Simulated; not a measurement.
# CH$_{5}$FOSi: molecular dynamics (part 1 of 3)

System: CH$_{5}$FOSi.
Method: RKS BLYP/def2-SVP.

One setting was made poor on purpose. It belongs to a series of runs on one base structure; here: dynamics from the start. Figures and captions count atoms from 1; the log counts them from 0 in places.

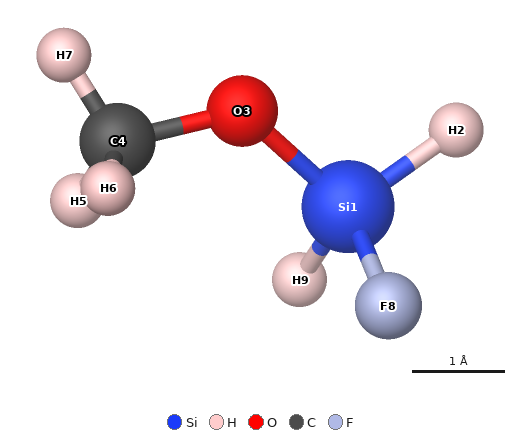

Figure 1. The structure as given in the input (ball-and-stick view, seen at a tilt; atoms are numbered from 1 in the order of the input). Bond lengths as drawn: C–H 1.11 Å, C–O 1.43 Å, F–Si 1.64 Å, H–Si 1.49 to 1.50 Å and O–Si 1.66 Å.

## Key numbers

| quantity | value |
| --- | --- |
| outcome | finished |
| mean temperature over the second half | 32287359 K |
| trajectory | 40 steps, 160 fs |
| ensemble | nve |
| temperature in the input | 50.0 K |
| time step | 4.0 fs |
| potential energy (last step) | −13731.3772 eV |
| mean-field energy (last step) | −13731.3772 eV |
| largest force (length of the vector) (last step) | 3.375 eV/Å |
| hardware | 1 thread of AMD EPYC (Zen 5), 32 GiB of memory available, shared host |
| wall time | 4.9 min |
| peak memory | 0.17 GiB |

## Notes

A deliberately poor setting: time step. So short a trajectory is not equilibrated. The integration failed: the conserved energy drifts or the temperature runs away, so the later frames and the averages aren't results; the time step is too long for this system.

## Input file
```yaml
crystal:
  periodic: [false, false, false]
  atoms:
    - { symbol: Si, position_ang: [-0.001899, -0.059621, 0.108527] }
    - { symbol: H, position_ang: [-0.385078, 0.377954, 1.478031] }
    - { symbol: O, position_ang: [1.59526, -0.518084, 0.201795] }
    - { symbol: C, position_ang: [2.334076, -1.184848, -0.823478] }
    - { symbol: H, position_ang: [1.738087, -1.986164, -1.318226] }
    - { symbol: H, position_ang: [2.675125, -0.470369, -1.604859] }
    - { symbol: H, position_ang: [3.229312, -1.652336, -0.364903] }
    - { symbol: F, position_ang: [-0.194186, 1.209501, -0.914367] }
    - { symbol: H, position_ang: [-0.842097, -1.173332, -0.43812] }
basis:
  gaussian: { orbitals: def2-SVP }
hamiltonian:
  xc: blyp
md:
  timestep: 4.0
  n_steps: 40
  ensemble: nve
  temperature: 50.0
  initial_velocities: maxwell_boltzmann
  seed: 367740
```

Launch command:
```bash
dft run input.yaml --threads 1 --pin off --max-ram 2048MiB --backend cpu --events-out ev --progress --plain --runs-dir out
```

## Output
```
Engine: dft, x86_64-unknown-linux-gnu
Functional definition: BLYP
  parameter beta = 0.0042
  parameter a = 0.04918
  parameter b = 0.132
  parameter c = 0.2533
  parameter d = 0.349
  exchange = b88_x(beta = beta)
  correlation = lyp_c(a = a, b = b, c = c, d = d)
935 factors; their error is unknown
mean field evaluation 1: about -13746.3946 eV, gradient 6.1e1 eV
mean field evaluation 2: about -13718.8642 eV, gradient 1.3e2 eV
mean field evaluation 4: about -13753.5844 eV, gradient 1.0e1 eV
mean field evaluation 8: about -13753.7695 eV, gradient 1.3e-1 eV
mean field evaluation 16: about -13753.7115 eV, gradient 2.5e-5 eV
mean field -13753.71151996 eV, -505.4395757582 hartree, gradient 2.5e-5 eV, S^2 0.000000; 0 other end points of the search recorded, 0 dependent functions left out
the calculation of the forces begins
reference -13753.71182298 eV, -505.4395868937 hartree; 21, 21 occupied and 64, 64 virtual orbitals, 935 factors
md step     0: t =     0.00 fs  T =    50.0 K  F+E_penalty+E_count = -13753.71151996 eV  E_kin = 0.045241 eV  conserved = -13753.66627896 eV  (26 SCF iters)
these checks for a lower state are left out or cut short: starts, cluster_reference, orbital_swaps, neighbouring_geometries, increment
935 factors; their error is unknown
mean field -13753.64770608 eV, -505.4372306411 hartree, gradient 1.4e-5 eV, S^2 0.000000; 0 other end points of the search recorded, 0 dependent functions left out
[... from here on the field's lines of each further geometry are left out, up to the last ...]
md step     1: t =     4.00 fs  T =    45.5 K  F+E_penalty+E_count = -13753.64770608 eV  E_kin = 0.041125 eV  conserved = -13753.60658102 eV  (29 SCF iters)
md step     2: t =     8.00 fs  T =    33.0 K  F+E_penalty+E_count = -13753.35607231 eV  E_kin = 0.029837 eV  conserved = -13753.32623513 eV  (28 SCF iters)
md step     3: t =    12.00 fs  T =   456.8 K  F+E_penalty+E_count = -13752.94345195 eV  E_kin = 0.413296 eV  conserved = -13752.53015620 eV  (35 SCF iters)
md step     4: t =    16.00 fs  T =  1781.9 K  F+E_penalty+E_count = -13749.11244119 eV  E_kin = 1.612299 eV  conserved = -13747.50014219 eV  (35 SCF iters)
md step     5: t =    20.00 fs  T =  2626.2 K  F+E_penalty+E_count = -13746.13536822 eV  E_kin = 2.376215 eV  conserved = -13743.75915362 eV  (36 SCF iters)
md step     6: t =    24.00 fs  T =  4531.1 K  F+E_penalty+E_count = -13748.57388130 eV  E_kin = 4.099863 eV  conserved = -13744.47401822 eV  (39 SCF iters)
md step     7: t =    28.00 fs  T = 7893508.1 K  F+E_penalty+E_count = -13619.85193266 eV  E_kin = 7142.203917 eV  conserved = -6477.64801577 eV  (40 SCF iters)
md step     8: t =    32.00 fs  T = 32288875.1 K  F+E_penalty+E_count = -13732.37472150 eV  E_kin = 29215.619737 eV  conserved = 15483.24501535 eV  (1784 SCF iters)
md step     9: t =    36.00 fs  T = 32287483.6 K  F+E_penalty+E_count = -13731.56664546 eV  E_kin = 29214.360648 eV  conserved = 15482.79400264 eV  (725 SCF iters)
md step    10: t =    40.00 fs  T = 32287494.5 K  F+E_penalty+E_count = -13731.57676652 eV  E_kin = 29214.370535 eV  conserved = 15482.79376897 eV  (627 SCF iters)
md step    11: t =    44.00 fs  T = 32287358.8 K  F+E_penalty+E_count = -13731.44261009 eV  E_kin = 29214.247749 eV  conserved = 15482.80513875 eV  (549 SCF iters)
md step    12: t =    48.00 fs  T = 32287272.3 K  F+E_penalty+E_count = -13731.34616081 eV  E_kin = 29214.169498 eV  conserved = 15482.82333688 eV  (436 SCF iters)
md step    13: t =    52.00 fs  T = 32287401.2 K  F+E_penalty+E_count = -13731.49152766 eV  E_kin = 29214.286139 eV  conserved = 15482.79461150 eV  (459 SCF iters)
md step    14: t =    56.00 fs  T = 32287471.4 K  F+E_penalty+E_count = -13731.55822840 eV  E_kin = 29214.349622 eV  conserved = 15482.79139324 eV  (419 SCF iters)
md step    15: t =    60.00 fs  T = 32287413.6 K  F+E_penalty+E_count = -13731.49049969 eV  E_kin = 29214.297311 eV  conserved = 15482.80681115 eV  (400 SCF iters)
md step    16: t =    64.00 fs  T = 32287421.3 K  F+E_penalty+E_count = -13731.49067452 eV  E_kin = 29214.304267 eV  conserved = 15482.81359275 eV  (363 SCF iters)
md step    17: t =    68.00 fs  T = 32287473.6 K  F+E_penalty+E_count = -13731.55713676 eV  E_kin = 29214.351614 eV  conserved = 15482.79447712 eV  (363 SCF iters)
md step    18: t =    72.00 fs  T = 32287410.6 K  F+E_penalty+E_count = -13731.49272676 eV  E_kin = 29214.294624 eV  conserved = 15482.80189686 eV  (506 SCF iters)
md step    19: t =    76.00 fs  T = 32287295.0 K  F+E_penalty+E_count = -13731.37943064 eV  E_kin = 29214.189995 eV  conserved = 15482.81056474 eV  (487 SCF iters)
md step    20: t =    80.00 fs  T = 32287269.7 K  F+E_penalty+E_count = -13731.36076662 eV  E_kin = 29214.167112 eV  conserved = 15482.80634578 eV  (352 SCF iters)
md step    21: t =    84.00 fs  T = 32287371.8 K  F+E_penalty+E_count = -13731.45283983 eV  E_kin = 29214.259517 eV  conserved = 15482.80667676 eV  (378 SCF iters)
md step    22: t =    88.00 fs  T = 32287485.3 K  F+E_penalty+E_count = -13731.57843554 eV  E_kin = 29214.362231 eV  conserved = 15482.78379562 eV  (297 SCF iters)
md step    23: t =    92.00 fs  T = 32287380.9 K  F+E_penalty+E_count = -13731.46906675 eV  E_kin = 29214.267777 eV  conserved = 15482.79871006 eV  (341 SCF iters)
md step    24: t =    96.00 fs  T = 32287198.9 K  F+E_penalty+E_count = -13731.28802190 eV  E_kin = 29214.103080 eV  conserved = 15482.81505803 eV  (306 SCF iters)
md step    25: t =   100.00 fs  T = 32287257.9 K  F+E_penalty+E_count = -13731.33943264 eV  E_kin = 29214.156425 eV  conserved = 15482.81699207 eV  (300 SCF iters)
md step    26: t =   104.00 fs  T = 32287501.8 K  F+E_penalty+E_count = -13731.60210339 eV  E_kin = 29214.377156 eV  conserved = 15482.77505215 eV  (319 SCF iters)
md step    27: t =   108.00 fs  T = 32287484.8 K  F+E_penalty+E_count = -13731.56542856 eV  E_kin = 29214.361747 eV  conserved = 15482.79631843 eV  (316 SCF iters)
md step    28: t =   112.00 fs  T = 32287342.2 K  F+E_penalty+E_count = -13731.42130302 eV  E_kin = 29214.232692 eV  conserved = 15482.81138894 eV  (354 SCF iters)
md step    29: t =   116.00 fs  T = 32287315.5 K  F+E_penalty+E_count = -13731.40103950 eV  E_kin = 29214.208575 eV  conserved = 15482.80753578 eV  (362 SCF iters)
md step    30: t =   120.00 fs  T = 32287353.3 K  F+E_penalty+E_count = -13731.44002639 eV  E_kin = 29214.242799 eV  conserved = 15482.80277273 eV  (353 SCF iters)
md step    31: t =   124.00 fs  T = 32287409.1 K  F+E_penalty+E_count = -13731.49854655 eV  E_kin = 29214.293299 eV  conserved = 15482.79475212 eV  (451 SCF iters)
md step    32: t =   128.00 fs  T = 32287411.9 K  F+E_penalty+E_count = -13731.49963792 eV  E_kin = 29214.295785 eV  conserved = 15482.79614706 eV  (359 SCF iters)
md step    33: t =   132.00 fs  T = 32287345.9 K  F+E_penalty+E_count = -13731.43785342 eV  E_kin = 29214.236032 eV  conserved = 15482.79817874 eV  (353 SCF iters)
md step    34: t =   136.00 fs  T = 32287315.7 K  F+E_penalty+E_count = -13731.39263201 eV  E_kin = 29214.208746 eV  conserved = 15482.81611409 eV  (381 SCF iters)
md step    35: t =   140.00 fs  T = 32287393.2 K  F+E_penalty+E_count = -13731.49553143 eV  E_kin = 29214.278864 eV  conserved = 15482.78333236 eV  (386 SCF iters)
md step    36: t =   144.00 fs  T = 32287321.2 K  F+E_penalty+E_count = -13731.41610049 eV  E_kin = 29214.213748 eV  conserved = 15482.79764795 eV  (378 SCF iters)
md step    37: t =   148.00 fs  T = 32287269.6 K  F+E_penalty+E_count = -13731.35475991 eV  E_kin = 29214.167053 eV  conserved = 15482.81229318 eV  (468 SCF iters)
md step    38: t =   152.00 fs  T = 32287399.6 K  F+E_penalty+E_count = -13731.49434310 eV  E_kin = 29214.284667 eV  conserved = 15482.79032434 eV  (436 SCF iters)
md step    39: t =   156.00 fs  T = 32287419.4 K  F+E_penalty+E_count = -13731.51074470 eV  E_kin = 29214.302539 eV  conserved = 15482.79179421 eV  (534 SCF iters)
the calculation of the forces begins
reference -13731.37717143 eV, -504.6188035882 hartree; 21, 21 occupied and 64, 64 virtual orbitals, 935 factors
935 factors; their error is unknown
mean field evaluation 1472: about -13706.9317 eV, gradient 4.4e1 eV
mean field evaluation 1504: about -13723.6889 eV, gradient 3.8e1 eV
mean field evaluation 1536: about -13731.3763 eV, gradient 5.0e-3 eV
mean field evaluation 1568: about -13731.3760 eV, gradient 1.2e-1 eV
mean field evaluation 1600: about -13731.1100 eV, gradient 9.8e0 eV
mean field evaluation 1632: about -13731.3762 eV, gradient 5.4e-3 eV
mean field evaluation 1664: about -13730.7388 eV, gradient 1.1e1 eV
mean field evaluation 1696: about -13731.3758 eV, gradient 2.1e-3 eV
mean field evaluation 1728: about -13731.3406 eV, gradient 3.4e0 eV
mean field evaluation 1760: about -13731.3759 eV, gradient 4.6e-2 eV
mean field -13731.37625479 eV, -504.6187699025 hartree, gradient 1.8e-8 eV, S^2 0.000000; 10 other end points of the search recorded, 0 dependent functions left out
the calculation of the forces begins
reference -13731.37717143 eV, -504.6188035882 hartree; 21, 21 occupied and 64, 64 virtual orbitals, 935 factors
md step    40: t =   160.00 fs  T = 32287292.2 K  F+E_penalty+E_count = -13731.37625479 eV  E_kin = 29214.187490 eV  conserved = 15482.81123526 eV  (2515 SCF iters)
```

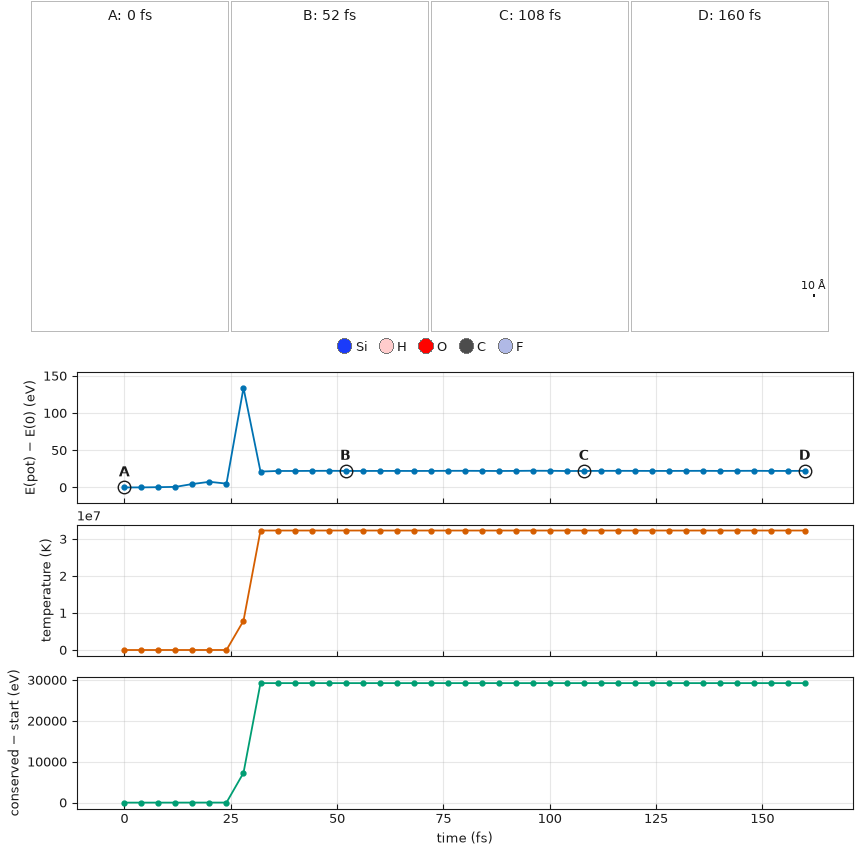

Figure 2. Frames of the molecular dynamics (ball-and-stick, seen at a tilt) above the curves, on which the letters mark them. The trajectory kept here has 41 frames over 160 fs. The temperature starts at 50 K, ranges from 33 to 32288875 K and averages 32287359 K over the second half. The potential energy ends 22.335 eV above its first value. The conserved quantity stays within 29000 eV. After an unweighted best fit of the last frame on the first, the root-mean-square displacement is 1012.06 Å, and H7 has moved furthest (2513.73 Å).

```
Total energy: -13731.37717143 eV, -504.6188035882 hartree
Atom 0 at    -0.039162    -0.159925    -0.075586 Å, force     3.186469     0.855899     0.708948 eV/Å
Atom 1 at    -0.720548    -0.076845     1.289233 Å, force    -0.130127    -0.211005    -0.575246 eV/Å
Atom 2 at     1.651007    -0.473164     0.227422 Å, force    -2.036610     0.240458    -0.167793 eV/Å
Atom 3 at   -65.301192   127.465778    19.130673 Å, force     0.000005    -0.000008    -0.000001 eV/Å
Atom 4 at    -3.710052    -4.767122    -2.452443 Å, force     0.002152     0.002336     0.000545 eV/Å
Atom 5 at  -278.708172   592.194743 -1408.204933 Å, force     0.000000     0.000000    -0.000000 eV/Å
Atom 6 at  1095.298212 -2124.237672  1172.843514 Å, force    -0.000000    -0.000000    -0.000000 eV/Å
Atom 7 at    -0.159495     1.330211    -0.790324 Å, force    -0.371954    -0.457574     0.232366 eV/Å
Atom 8 at    -0.324685    -1.169739    -1.105513 Å, force    -0.649936    -0.430107    -0.198819 eV/Å
Dipole moment:   -12.837038    23.522067     3.657121 e Å
```

## Trajectory as extended XYZ (Å, eV, eV/Å), 41 frames, from step=0 to step=40
```
9
Properties=species:S:1:pos:R:3:forces:R:3 step=0 time_fs=0.0 energy=-13753.71152 temperature=50.0
Si   -0.0019   -0.0596    0.1085    0.0142   0.0031   0.0081
H    -0.3851    0.3780    1.4780   -0.0019  -0.0007  -0.0024
O     1.5953   -0.5181    0.2018   -0.0117  -0.0015  -0.0158
C     2.3341   -1.1848   -0.8235    0.0125  -0.0048   0.0007
H     1.7381   -1.9862   -1.3182    0.0071   0.0078   0.0035
H     2.6751   -0.4704   -1.6049   -0.0046  -0.0084   0.0087
H     3.2293   -1.6523   -0.3649   -0.0130   0.0081  -0.0052
F    -0.1942    1.2095   -0.9144    0.0000  -0.0074   0.0032
H    -0.8421   -1.1733   -0.4381   -0.0026   0.0037  -0.0008
9
Properties=species:S:1:pos:R:3:forces:R:3 step=1 time_fs=4.0 energy=-13753.64771 temperature=45.5
Si   -0.0015   -0.0618    0.1023   -0.2086   0.1643   0.8014
H    -0.4085    0.4162    1.4847    0.1650  -0.2275  -0.4066
O     1.5930   -0.5106    0.2043    0.1007  -0.0311  -0.2775
C     2.3372   -1.1860   -0.8292   -1.1596  -0.5930   0.8604
H     1.7209   -1.9762   -1.3263    0.1896  -0.0807   0.2064
H     2.6569   -0.5241   -1.6077    0.4386   1.0610  -0.8772
H     3.2098   -1.6125   -0.3384    0.5207  -0.4529   0.0744
F    -0.1899    1.2050   -0.9058   -0.0467   0.2363  -0.3130
H    -0.8586   -1.1680   -0.4196    0.0003  -0.0765  -0.0682
```
